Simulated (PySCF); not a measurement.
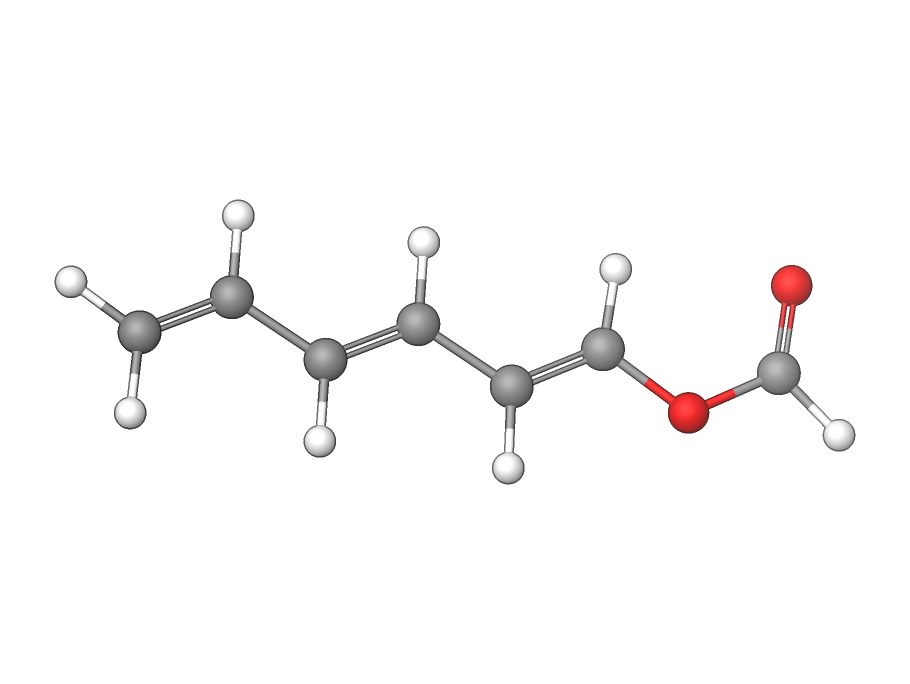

Ball-and-stick drawing of a structure. Colours: carbon grey, oxygen red, hydrogen white.

The computed structure is the end point of a PBE0-D3(BJ)/def2-SVP optimisation. No frequency run is at hand to confirm it as a minimum.

Count the atoms of each element.

Answer. C₇H₈O₂, 17 atoms: 7 carbon, 8 hydrogen and 2 oxygen.

Does it have rings?

Answer. It has no ring.

Give the symmetry (Schoenflies symbol).

Answer. Cs.

Write the SMILES.

Answer. C=C/C=C/C=C/OC=O

More results for the same structure follow; atom numbers are the same in all pictures, views and colours differ.

## Geometry

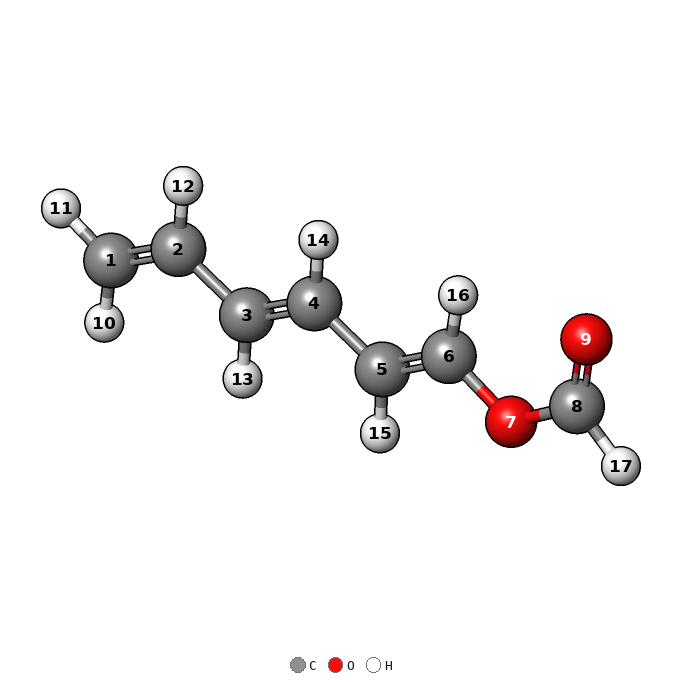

Numbered structure. No frequency run is at hand to confirm it as a minimum.

Describe the coordination of atom 8.

Answer. C8 has 3 neighbours (O7 at 1.35, O9 at 1.19, H17 at 1.11 Å); the arrangement is trigonal planar.

How are the neighbours of atom 7 arranged?

Answer. O7 has 2 neighbours (C6 at 1.37, C8 at 1.35 Å); the arrangement is bent.

Describe the coordination of atom 2.

Answer. C2 has 3 neighbours (C1 at 1.34, C3 at 1.45, H12 at 1.10 Å); the arrangement is trigonal planar.

Describe the coordination of atom 5.

Answer. C5 has 3 neighbours (C4 at 1.44, C6 at 1.34, H15 at 1.09 Å); the arrangement is trigonal planar.

What is the dihedral angle C5–C6–O7–C8?

Answer. 180° in size, that is anti.

## Excitation

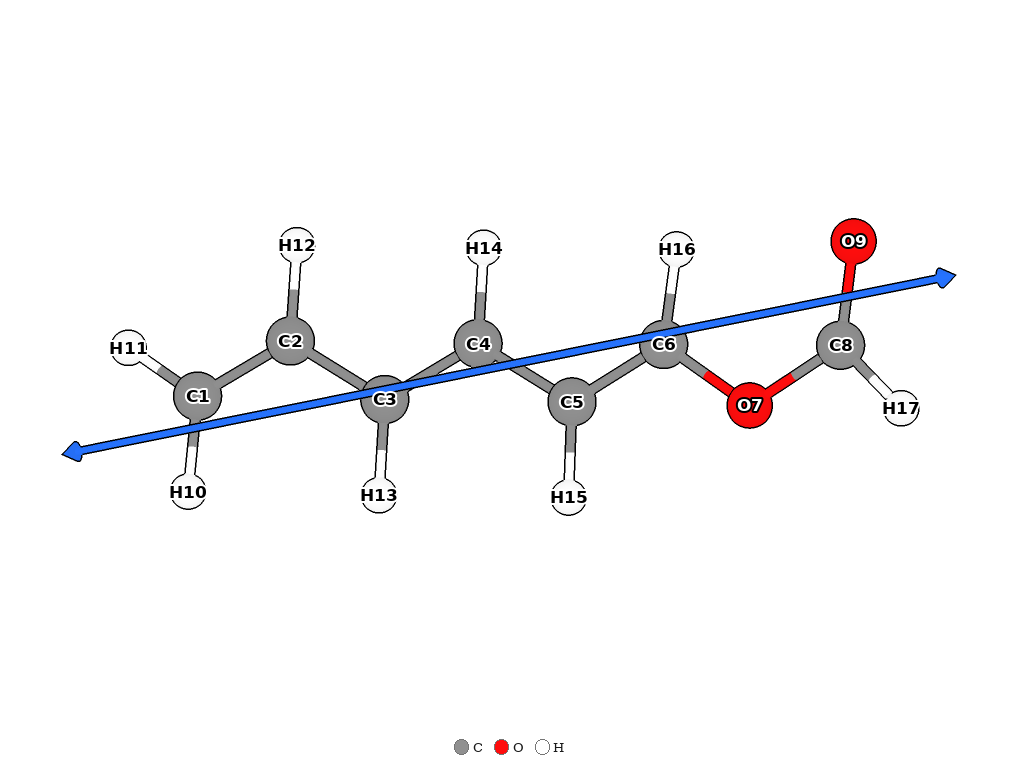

The double arrow shows the direction of the transition dipole to excited singlet state 1 (its length means nothing). No frequency run is at hand to confirm it as a minimum. Level of theory: TDDFT CAM-B3LYP/def2-SVPD, vertical, IEF-PCM dimethylsulfoxide (non-equilibrium linear response), core orbitals frozen in the response (PySCF 2.14.0).

How is the transition polarised?

Answer. In the molecular plane, close to the long direction C1···O9.

Give its energy, strength and character.

Answer. 4.34 eV (285 nm), oscillator strength 1.50, mainly HOMO → LUMO (weight 0.98); transition dipole 9.55 D.

## NMR shielding

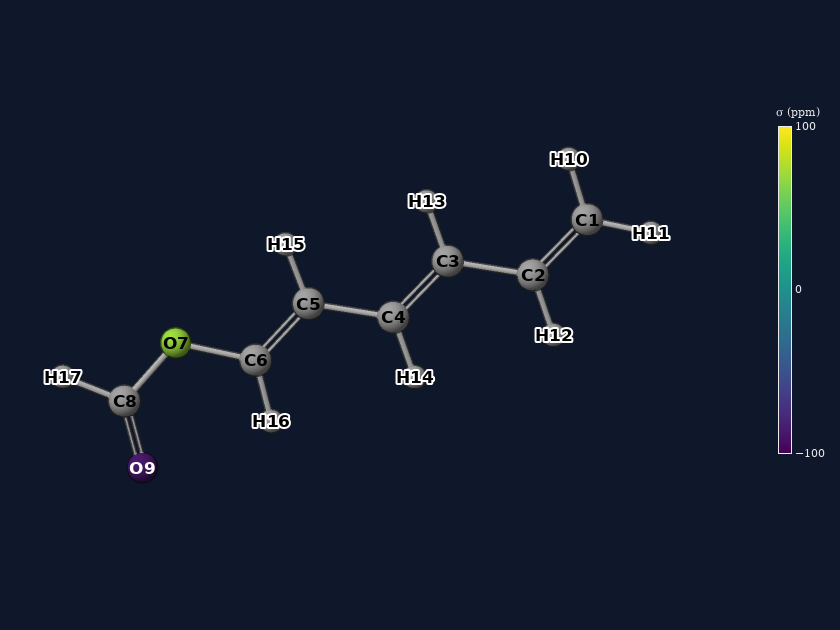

Atoms are coloured by their isotropic NMR shieldings (O only, the others grey). No frequency run is at hand to confirm it as a minimum. Method: GIAO PBE0/pcSseg-1 NMR shielding, non-relativistic, IEF-PCM dimethylsulfoxide (PySCF 2.14.0).

List the isotropic NMR shieldings of the O atoms.

```tsv
atom	σ (ppm)
O7	68.9
O9	−86.0
```

## Quadrupole coupling

No frequency run is at hand to confirm it as a minimum. Electric field gradients from the ground-state density, PBE0/pcSseg-1 in cyclohexane (IEF-PCM) (PySCF 2.14.0), non-relativistic apart from any core potentials.

Give the largest field-gradient component, the quadrupole coupling constant and the asymmetry for 17O at O7 (Q = −25.6 mb), 17O at O9 (Q = −25.6 mb), 2H at H10 (Q = 2.86 mb), 2H at H11 (Q = 2.86 mb), 2H at H12 (Q = 2.86 mb), 2H at H13 (Q = 2.86 mb).

```csv
atom,V_zz (a.u.),e²qQ/h (MHz),η
O7,1.580,−9.50,0.13
O9,−1.592,9.58,0.28
H10,0.304,0.204,0.06
H11,0.308,0.207,0.06
H12,0.296,0.199,0.07
H13,0.295,0.199,0.08
```

Wall-clock times with 17 atoms in the input: PBE0/pcSseg-1 NMR shielding (2 runs), 80 to 86 s each; TDDFT CAM-B3LYP/def2-SVPD, 2.2 min; PBE0-D3(BJ)/def2-SVP geometry optimisation, 3.6 min. They ran on one thread (processor not recorded). The times give a sense of scale, and aren't a controlled comparison.
